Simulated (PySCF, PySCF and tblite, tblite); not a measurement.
# C6H9N3: a path driven as rotation about a bond, and NMR exchange

How fast is rotation about a bond in C6H9N3 (`CN(C)c1cncnc1`), and when do the exchanging lines merge?

Programs: PySCF 2.14.0 with density-fitted response routines of our own, and tblite 0.8.0. All values are computed, except where a source is named. Atoms count from 0 throughout.

### Step 1. The starting structure

18 atoms, charge 0, multiplicity 1; geometry from: force field or distance geometry start.

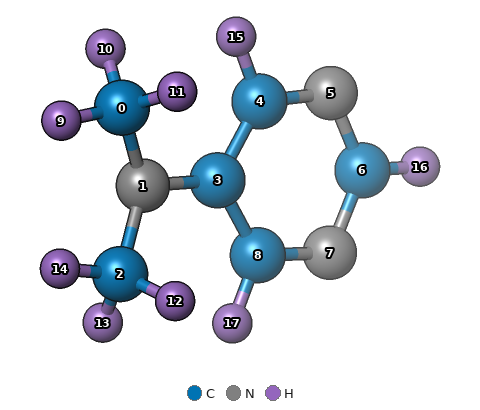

The starting geometry (carbon blue, nitrogen grey, hydrogen purple), atoms numbered.

### Step 2. GFN2-xTB relaxation, start minimum

What the job is given:

```
{"job": {"xc": "GFN2-xTB", "basis": "xTB", "kind": "relax"}, "charge": 0, "multiplicity": 1}
C     -1.552500     1.034300    -1.056300
N     -1.034800    -0.067300    -0.273200
C     -1.906200    -0.587800     0.785100
C      0.349200    -0.137000    -0.070100
C      1.291400     0.546400    -0.808500
N      2.633400     0.494600    -0.660500
C      3.072100    -0.315000     0.306400
N      2.304200    -1.057300     1.111000
C      0.968800    -0.959100     0.889400
H     -2.655000     0.967600    -1.144100
H     -1.171700     1.017000    -2.079400
H     -1.329900     1.997500    -0.588000
H     -1.776900    -0.037100     1.730900
H     -1.748600    -1.654700     0.948000
H     -2.970700    -0.471500     0.495200
H      0.992400     1.210400    -1.611300
H      4.144100    -0.378200     0.464100
H      0.381900    -1.596500     1.549500
```

Started as:

```
$ OMP_NUM_THREADS=1 python ens_run.py task.json out
```

One launch serves the whole session.

Log:

```text
step      E/eV     max force
  0    -712.59520    2.214
  1    -712.71411    0.871
  2    -712.73744    0.291
  3    -712.75534    0.358
  4    -712.77619    0.428
  5    -712.78948    0.269
  6    -712.79604    0.153
  7    -712.79895    0.119
  8    -712.80042    0.099
  9    -712.80136    0.073
 10    -712.80219    0.059
 11    -712.80301    0.066
 12    -712.80366    0.061
 13    -712.80403    0.035
 14    -712.80426    0.035
 15    -712.80452    0.040
 16    -712.80487    0.058
 17    -712.80527    0.062
 18    -712.80567    0.051
 19    -712.80604    0.054
 20    -712.80635    0.047
 21    -712.80656    0.032
 22    -712.80669    0.024
 23    -712.80683    0.043
 24    -712.80708    0.070
 25    -712.80757    0.094
 26    -712.80836    0.097
 27    -712.80923    0.071
 28    -712.80983    0.055
 29    -712.81027    0.054
 30    -712.81068    0.055
 31    -712.81098    0.044
 32    -712.81119    0.030
 33    -712.81131    0.023
 34    -712.81140    0.020
 35    -712.81146    0.020
 36    -712.81151    0.018
 37    -712.81156    0.020
 38    -712.81161    0.022
 39    -712.81167    0.022
 40    -712.81173    0.021
 41    -712.81178    0.015
 42    -712.81181    0.016
 43    -712.81184    0.012
 44    -712.81187    0.011
 45    -712.81189    0.009
 46    -712.81190    0.011
 47    -712.81192    0.012
 48    -712.81194    0.010
 49    -712.81196    0.007
 50    -712.81197    0.005
 51    -712.81197    0.004
 52    -712.81197    0.003
```

Gain 0.217 eV; displacement 0.10 Å root mean square.

### Step 3. Relaxed scan, rotation

What the job is given:

```
{"job": {"xc": "GFN2-xTB", "basis": "xTB", "coordinate": [["t", [4, 3, 1, 0], 0.25], ["t", [4, 3, 1, 2], 0.25], ["t", [8, 3, 1, 0], 0.25], ["t", [8, 3, 1, 2], 0.25]], "kind": "drive"}, "charge": 0, "multiplicity": 1}
C     -1.533833     1.023153    -1.062932
N     -0.998924     0.012837    -0.181537
C     -1.887343    -0.600533     0.776735
C      0.351290    -0.085180    -0.008572
C      1.281730     0.621655    -0.794858
N      2.584840     0.480842    -0.661698
C      3.016628    -0.358407     0.262523
N      2.249893    -1.057997     1.079658
C      0.945280    -0.924349     0.953987
H     -2.614983     0.918218    -1.114781
H     -1.133967     0.894856    -2.070477
H     -1.299004     2.037148    -0.718966
H     -1.777214    -0.167210     1.777611
H     -1.694558    -1.673245     0.837549
H     -2.915992    -0.462097     0.452233
H      0.973884     1.327444    -1.553524
H      4.086294    -0.475405     0.364896
H      0.357221    -1.505410     1.650495
```

Log:

```text
point  coordinate     E/eV
  0     14.700     -712.79179
  1     29.200     -712.72551
  2     44.200     -712.68678
  3     59.200     -712.58908
  4     74.500     -712.50864
  5     90.000     -712.48244
  6    105.500     -712.50845
  7    120.900     -712.58782
  8    135.900     -712.68696
  9    150.500     -712.75844
 10    165.100     -712.78254
 11    180.100     -712.80588
```

Hardware: 1 thread of Arm Neoverse V1, shared host.

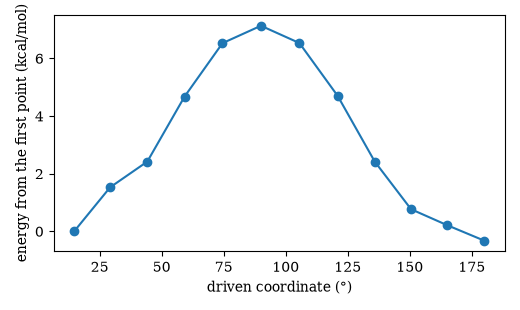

Energy along the scan.

### Step 4. Nudged elastic band, leg 1

The job, as its differences from that of step 3:

```diff
@@ -1,2 +1,2 @@
-{"job": {"xc": "GFN2-xTB", "basis": "xTB", "coordinate": [["t", [4, 3, 1, 0], 0.25], ["t", [4, 3, 1, 2], 0.25], ["t", [8, 3, 1, 0], 0.25], ["t", [8, 3, 1, 2], 0.25]], "kind": "drive"}, "charge": 0, "multiplicity": 1}
+{"job": {"xc": "GFN2-xTB", "basis": "xTB", "kind": "neb"}, "charge": 0, "multiplicity": 1}
 C     -1.533833     1.023153    -1.062932
```

Log:

```text
image   E - E0 / eV
  0       0.0000
  1       0.0973
  2       0.2025
  3       0.3291
  4       0.1807
  5       0.0297
  6      -0.0001
```

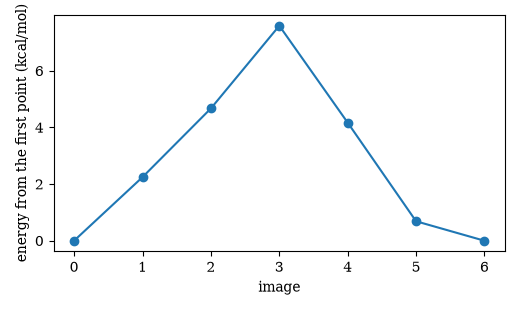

Energy along the band.

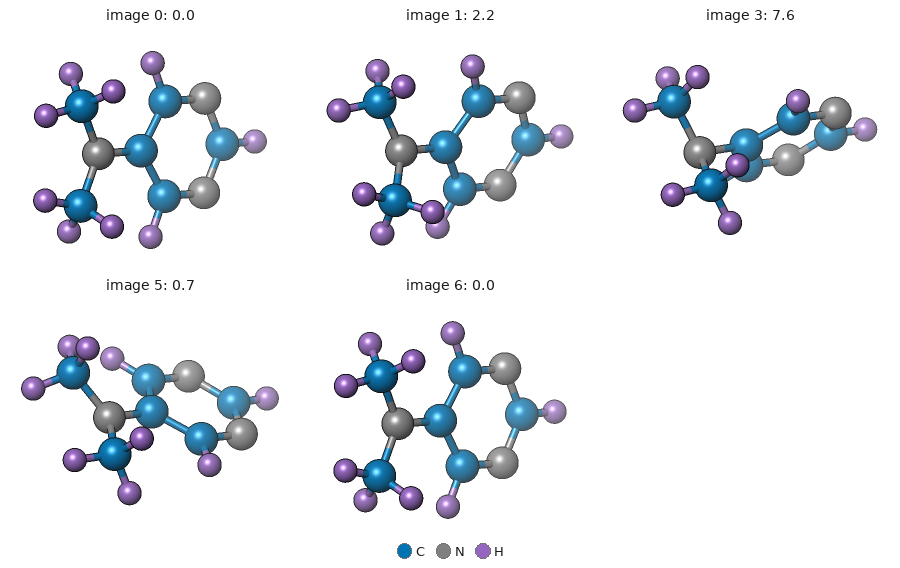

Images along the band, with energies in kcal/mol.

### Step 5. Saddle search, leg 1

What the job is given:

```
{"job": {"xc": "GFN2-xTB", "basis": "xTB", "kind": "saddle"}, "charge": 0, "multiplicity": 1}
C     -1.543262     0.362277    -1.344410
N     -1.099091    -0.297631    -0.130973
C     -1.786394     0.196005     1.047457
C      0.318630    -0.269098     0.014107
C      1.079950     0.885708     0.185606
N      2.396030     0.849344     0.315277
C      2.966561    -0.340610     0.275971
N      2.351867    -1.499091     0.117730
C      1.036587    -1.462566    -0.012815
H     -2.597105     0.129290    -1.494509
H     -0.975755    -0.027159    -2.188229
H     -1.428017     1.455775    -1.314360
H     -1.654028     1.275525     1.212024
H     -1.419305    -0.340173     1.921349
H     -2.850604    -0.007967     0.933414
H      0.629622     1.870526     0.221322
H      4.042796    -0.369584     0.383932
H      0.531517    -2.410571    -0.142891
```

Log:

```text
step      E/eV     max force
  0    -712.48291   0.0217
  1    -712.48319   0.0153
  2    -712.48320   0.0010
lowest wavenumbers (cm-1): -78.8 118.7 181.8 204.9 228.4 263.3
```

Point group Cs; 1 imaginary mode, 79i cm⁻¹, carried by C0, C2, C4, N7. Steps downhill from it reached both ends.

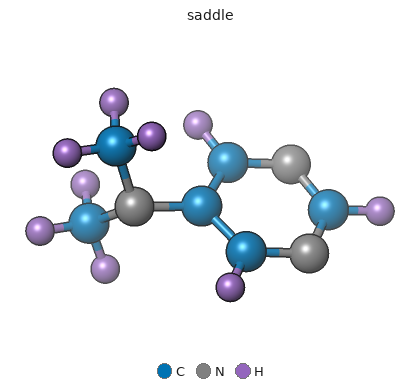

The saddle point.

### Step 6. Saddle search, other pyramid

What the job is given:

```
{"job": {"xc": "GFN2-xTB", "basis": "xTB", "kind": "saddle"}, "charge": 0, "multiplicity": 1}
C     -1.752510    -0.989212     0.960834
N     -1.099026    -0.298707    -0.135149
C     -1.507746    -0.807506    -1.430935
C      0.318517    -0.268290     0.012308
C      1.078966     0.887617     0.178950
N      2.395140     0.851836     0.310869
C      2.965592    -0.338227     0.277828
N      2.351638    -1.497652     0.125928
C      1.036161    -1.461933    -0.005974
H     -2.826685    -0.828362     0.874976
H     -1.409571    -0.562588     1.902318
H     -1.561081    -2.072236     0.972121
H     -1.300332    -1.879212    -1.565757
H     -0.989733    -0.249305    -2.209473
H     -2.579782    -0.646018    -1.539567
H      0.629537     1.873051     0.208641
H      4.041973    -0.365390     0.385890
H      0.530243    -2.410154    -0.130612
```

Log:

```text
step      E/eV     max force
  0    -712.43928   0.4964
  1    -712.47939   0.0954
  2    -712.48310   0.0244
  3    -712.48319   0.0071
  4    -712.48320   0.0000
lowest wavenumbers (cm-1): -78.7 118.7 182.0 205.2 228.5 263.3
```

Hardware: 1 thread of Arm Neoverse V1, shared host.

Point group Cs; 1 imaginary mode, 79i cm⁻¹, carried by C2, C0, C8, N5. Steps downhill from it reached both ends.

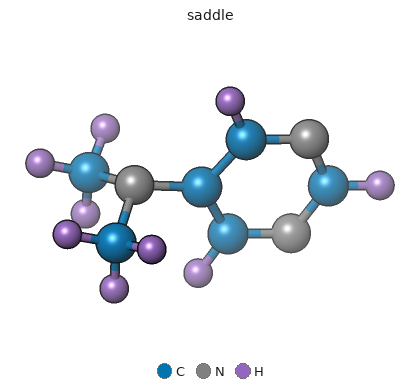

The saddle point.

### Step 7. Shieldings, start: revPBE/pcSseg-1 in benzene

What the job is given:

```
{"job": {"kind": "nmr", "xc": "revPBE", "basis": "pcSseg-1", "solvent": "benzene", "pop": false}, "charge": 0, "multiplicity": 1}
C     -1.533833     1.023153    -1.062932
N     -0.998924     0.012837    -0.181537
C     -1.887343    -0.600533     0.776735
C      0.351290    -0.085180    -0.008572
C      1.281730     0.621655    -0.794858
N      2.584840     0.480842    -0.661698
C      3.016628    -0.358407     0.262523
N      2.249893    -1.057997     1.079658
C      0.945280    -0.924349     0.953987
H     -2.614983     0.918218    -1.114781
H     -1.133967     0.894856    -2.070477
H     -1.299004     2.037148    -0.718966
H     -1.777214    -0.167210     1.777611
H     -1.694558    -1.673245     0.837549
H     -2.915992    -0.462097     0.452233
H      0.973884     1.327444    -1.553524
H      4.086294    -0.475405     0.364896
H      0.357221    -1.505410     1.650495
```

Log:

```text
coarse grid: 15288 points
cycle   1  E = -398.0266596672  dE =  1.284e+00  |g| = 4.770e-01  |ddm| = 4.021e+00
cycle   2  E = -397.9632483567  dE =  6.341e-02  |g| = 7.159e-01  |ddm| = 1.557e+00
cycle   3  E = -398.0788845416  dE = -1.156e-01  |g| = 1.853e-01  |ddm| = 9.332e-01
cycle   4  E = -398.0861755512  dE = -7.291e-03  |g| = 5.710e-02  |ddm| = 1.994e-01
cycle   5  E = -398.0869292250  dE = -7.537e-04  |g| = 2.104e-02  |ddm| = 8.101e-02
cycle   6  E = -398.0870387079  dE = -1.095e-04  |g| = 7.263e-03  |ddm| = 2.586e-02
cycle   7  E = -398.0870489783  dE = -1.027e-05  |g| = 2.496e-03  |ddm| = 6.525e-03
cycle   8  E = -398.0870503038  dE = -1.325e-06  |g| = 4.282e-04  |ddm| = 2.230e-03
final grid: 148576 points
cycle   9  E = -398.1386752995  dE = -9.337e-05  |g| = 1.321e-02  |ddm| = 6.100e-02
cycle  10  E = -398.1386357761  dE =  3.952e-05  |g| = 1.832e-02  |ddm| = 3.113e-02
cycle  11  E = -398.1387170142  dE = -8.124e-05  |g| = 3.538e-03  |ddm| = 1.842e-02
cycle  12  E = -398.1387198910  dE = -2.877e-06  |g| = 4.704e-04  |ddm| = 2.994e-03
cycle  13  E = -398.1387199272  dE = -3.625e-08  |g| = 1.895e-04  |ddm| = 4.613e-04
cycle  14  E = -398.1387199350  dE = -7.780e-09  |g| = 4.825e-05  |ddm| = 1.987e-04
cycle  15  E = -398.1387199354  dE = -3.331e-10  |g| = 2.753e-05  |ddm| = 5.982e-05
converged SCF energy = -398.1387199354

GIAO shielding tensors (ppm)
atom      isotropic    diamagn.    paramagn.     s11        s22        s33       span
  0 C      141.157     246.734    -105.577    116.305    127.822    179.344     63.039
  1 N      188.983     332.685    -143.702    149.648    180.272    237.029     87.381
  2 C      141.146     246.732    -105.586    116.278    127.819    179.342     63.064
  3 C       42.816     260.031    -217.215    -29.589      6.040    151.997    181.586
  4 C       44.619     251.560    -206.941    -39.361     31.811    141.405    180.765
  5 N      -54.299     333.107    -387.406   -296.812   -153.823    287.737    584.550
  6 C       34.926     254.117    -219.191    -52.211     39.045    117.945    170.156
  7 N      -54.323     333.101    -387.424   -296.885   -153.806    287.723    584.608
  8 C       44.606     251.561    -206.955    -39.391     31.809    141.401    180.791
  9 H       28.869      30.490      -1.621     24.355     28.339     33.914      9.559
 10 H       28.266      30.976      -2.711     24.205     25.968     34.624     10.419
 11 H       28.735      30.765      -2.030     25.359     25.663     35.184      9.825
 12 H       28.736      30.767      -2.031     25.361     25.665     35.182      9.822
 13 H       28.264      30.976      -2.712     24.203     25.964     34.625     10.422
 14 H       28.870      30.493      -1.623     24.355     28.342     33.912      9.557
 15 H       23.646      33.155      -9.509     18.472     22.501     29.964     11.492
 16 H       22.963      28.376      -5.413     18.260     24.763     25.864      7.603
 17 H       23.645      33.155      -9.511     18.471     22.498     29.965     11.493
```

Run time: 24 s. Hardware: 1 thread of Arm Neoverse V1, shared host; peak memory 0.78 GiB.

This run: HOMO -4.98 eV, LUMO -1.71 eV; dipole 5.64 D.

### Step 8. Shieldings, saddle of leg 1: revPBE/pcSseg-1 in benzene

What the job is given:

```
{"job": {"kind": "nmr", "xc": "revPBE", "basis": "pcSseg-1", "solvent": "benzene", "pop": false}, "charge": 0, "multiplicity": 1}
C     -1.541762     0.368275    -1.345163
N     -1.099026    -0.298707    -0.135149
C     -1.786795     0.186564     1.046578
C      0.318517    -0.268290     0.012308
C      1.078966     0.887617     0.178950
N      2.395140     0.851836     0.310869
C      2.965592    -0.338227     0.277828
N      2.351638    -1.497652     0.125928
C      1.036161    -1.461933    -0.005974
H     -2.602809     0.161608    -1.481417
H     -0.994683    -0.039251    -2.194065
H     -1.398242     1.458487    -1.321608
H     -1.657224     1.265500     1.216453
H     -1.416816    -0.352583     1.917487
H     -2.850408    -0.020752     0.933054
H      0.629537     1.873051     0.208641
H      4.041973    -0.365390     0.385890
H      0.530243    -2.410154    -0.130612
```

Log:

```text
coarse grid: 15288 points
cycle   1  E = -398.0102919879  dE =  1.236e+00  |g| = 5.005e-01  |ddm| = 4.019e+00
cycle   2  E = -397.9389920889  dE =  7.130e-02  |g| = 7.491e-01  |ddm| = 1.595e+00
cycle   3  E = -398.0704580401  dE = -1.315e-01  |g| = 1.563e-01  |ddm| = 9.106e-01
cycle   4  E = -398.0752291890  dE = -4.771e-03  |g| = 5.382e-02  |ddm| = 1.395e-01
cycle   5  E = -398.0758440243  dE = -6.148e-04  |g| = 1.699e-02  |ddm| = 6.850e-02
cycle   6  E = -398.0759062203  dE = -6.220e-05  |g| = 7.965e-03  |ddm| = 2.512e-02
cycle   7  E = -398.0759215655  dE = -1.535e-05  |g| = 1.792e-03  |ddm| = 8.411e-03
cycle   8  E = -398.0759223413  dE = -7.758e-07  |g| = 3.319e-04  |ddm| = 2.209e-03
final grid: 148576 points
cycle   9  E = -398.1278322980  dE = -7.928e-05  |g| = 1.342e-02  |ddm| = 7.084e-02
cycle  10  E = -398.1277867408  dE =  4.556e-05  |g| = 1.918e-02  |ddm| = 3.373e-02
cycle  11  E = -398.1278753437  dE = -8.860e-05  |g| = 3.567e-03  |ddm| = 2.016e-02
cycle  12  E = -398.1278782448  dE = -2.901e-06  |g| = 5.918e-04  |ddm| = 3.217e-03
cycle  13  E = -398.1278783088  dE = -6.402e-08  |g| = 3.197e-04  |ddm| = 9.642e-04
cycle  14  E = -398.1278783333  dE = -2.452e-08  |g| = 8.915e-05  |ddm| = 3.572e-04
cycle  15  E = -398.1278783351  dE = -1.737e-09  |g| = 2.452e-05  |ddm| = 1.074e-04
cycle  16  E = -398.1278783352  dE = -1.127e-10  |g| = 1.024e-05  |ddm| = 2.926e-05
converged SCF energy = -398.1278783352

GIAO shielding tensors (ppm)
atom      isotropic    diamagn.    paramagn.     s11        s22        s33       span
  0 C      133.681     247.723    -114.042    106.056    117.635    177.351     71.296
  1 N      211.986     325.201    -113.215    167.116    229.970    238.871     71.754
  2 C      133.703     247.725    -114.022    106.085    117.663    177.359     71.274
  3 C       28.017     261.947    -233.930    -66.936     10.005    140.981    207.916
  4 C       25.940     251.473    -225.534    -90.662     15.385    153.096    243.758
  5 N      -58.416     333.787    -392.203   -309.406   -151.419    285.578    594.984
  6 C       24.944     254.387    -229.443    -62.184     18.410    118.606    180.791
  7 N      -64.123     333.993    -398.116   -311.415   -152.439    271.486    582.901
  8 C       23.008     247.379    -224.371    -76.498     17.564    127.958    204.456
  9 H       28.887      30.094      -1.208     24.836     26.709     35.115     10.279
 10 H       29.078      31.215      -2.137     25.164     27.131     34.938      9.773
 11 H       28.960      31.185      -2.225     24.543     27.956     34.382      9.839
 12 H       28.957      31.185      -2.228     24.534     27.957     34.379      9.844
 13 H       29.077      31.213      -2.136     25.162     27.129     34.939      9.777
 14 H       28.888      30.094      -1.206     24.839     26.710     35.114     10.274
 15 H       22.620      32.906     -10.286     18.438     19.636     29.785     11.347
 16 H       22.295      28.224      -5.930     17.609     23.899     25.377      7.768
 17 H       22.960      31.885      -8.925     19.484     20.652     28.745      9.261
```

Wall time 25 s (1 thread of Arm Neoverse V1, shared host); peak memory 0.8 GiB.

This run: HOMO -5.00 eV, LUMO -2.05 eV; dipole 3.15 D.

### Step 9. Barriers, rates and exchange

What the job is given:

```
{"job": {"smiles": "CN(C)c1cncnc1", "charge": 0, "mult": 1, "motion": "rotation", "what": "aryl amine", "atoms": [3, 1], "drives": [{"terms": [["t", [4, 3, 1, 0], 0.25], ["t", [4, 3, 1, 2], 0.25], ["t", [8, 3, 1, 0], 0.25], ["t", [8, 3, 1, 2], 0.25]], "by": 180, "n": 12}], "flip": [3, 1], "study": "path", "level": {"kind": "nmr", "xc": "revPBE", "basis": "pcSseg-1", "solvent": "benzene"}, "fields": [60, 100, 700], "first": 0, "seed": 739, "kind": "path"}, "charge": 0, "multiplicity": 1}
C     -1.533833     1.023153    -1.062932
N     -0.998924     0.012837    -0.181537
C     -1.887343    -0.600533     0.776735
C      0.351290    -0.085180    -0.008572
C      1.281730     0.621655    -0.794858
N      2.584840     0.480842    -0.661698
C      3.016628    -0.358407     0.262523
N      2.249893    -1.057997     1.079658
C      0.945280    -0.924349     0.953987
H     -2.614983     0.918218    -1.114781
H     -1.133967     0.894856    -2.070477
H     -1.299004     2.037148    -0.718966
H     -1.777214    -0.167210     1.777611
H     -1.694558    -1.673245     0.837549
H     -2.915992    -0.462097     0.452233
H      0.973884     1.327444    -1.553524
H      4.086294    -0.475405     0.364896
H      0.357221    -1.505410     1.650495
```

Log:

```text
stationary points (kcal/mol above the start)
  n  kind          group   xTB      DFT    lowest mode
  0  minimum      Cs       0.00     0.00      55.8
  1  saddle       Cs       7.58     6.91     -78.8
  2  minimum      Cs      -0.00     0.00      52.8

GFN2-xTB energies: T/K, barrier G, reaction G (kcal/mol), k forward, k back (1/s)
 150.00     7.66    -0.03       43.1       39.3
 200.00     7.82    -0.03    2.4e+04   2.24e+04
 250.00     7.98    -0.03   1.11e+06   1.05e+06
 298.15     8.14    -0.03   1.34e+07   1.29e+07
 350.00     8.32    -0.02   9.34e+07   9.03e+07
 400.00     8.49    -0.02   3.82e+08   3.72e+08
 500.00     8.85    -0.01   2.82e+09   2.79e+09

revPBE/pcSseg-1 + D3(BJ), IEF-PCM benzene energies: T/K, barrier G, reaction G (kcal/mol), k forward, k back (1/s)
 150.00     6.99    -0.02        411        379
 200.00     7.14    -0.02    1.3e+05   1.22e+05
 250.00     7.31    -0.02   4.28e+06   4.08e+06
 298.15     7.47    -0.02   4.18e+07   4.02e+07
 350.00     7.65    -0.02   2.46e+08   2.38e+08
 400.00     7.82    -0.02    8.9e+08    8.7e+08
 500.00     8.18    -0.01   5.56e+09    5.5e+09
```

Barriers by level (kcal/mol; entropies in cal/(mol K)). Zero-point and thermal terms come from xTB in every row. ΔG‡ leaves symmetry out; the rate counts equivalent paths (a factor of 2); effective ΔG‡, where given, is the barrier that would give that rate by Eyring's equation alone:

| level | ΔE‡ | with zero-point | ΔH‡ | ΔS‡ | ΔG‡ (298 K) | ΔE of reaction | k at 298 K (1/s) | effective ΔG‡ |
| --- | --- | --- | --- | --- | --- | --- | --- | --- |
| GFN2-xTB | 7.58 | 7.32 | 6.66 | -5.0 | 8.14 | 0.00 | 1.3e+07 | 7.73 |
| revPBE/pcSseg-1 + D3(BJ), IEF-PCM benzene | 6.91 | 6.65 | 5.98 | -5.0 | 7.47 | 0.00 | 4.2e+07 | 7.06 |

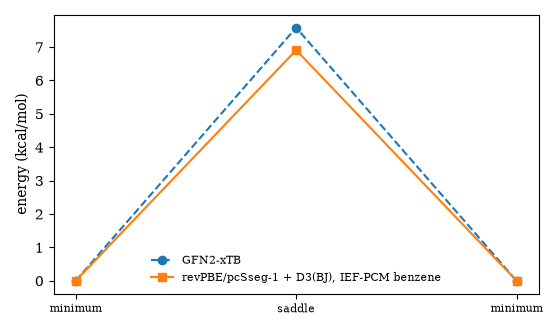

The xTB stationary points, at both levels.

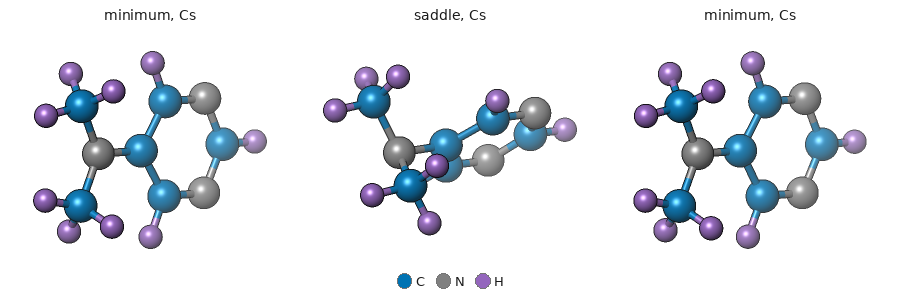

The stationary points in order.

### Step 10. Results

| quantity | value |
| --- | --- |
| barrier (revPBE/pcSseg-1 + D3(BJ), IEF-PCM benzene) | ΔE‡ 6.9, ΔG‡(298 K) 7.5 kcal/mol |
| barrier (GFN2-xTB) | ΔE‡ 7.6 kcal/mol |
| rate at 298 K | 4.2e+07 s⁻¹ |
| end of the path | the start, renumbered or mirrored |

In words: DFT puts the top 6.9 kcal/mol above the start (xTB: 7.6); the rate from the DFT barrier is 4.2e+07 s⁻¹ at 298 K. An error of 1.4 kcal/mol changes that rate tenfold. No two sites that the motion interchanges differ enough in shielding to show exchange.
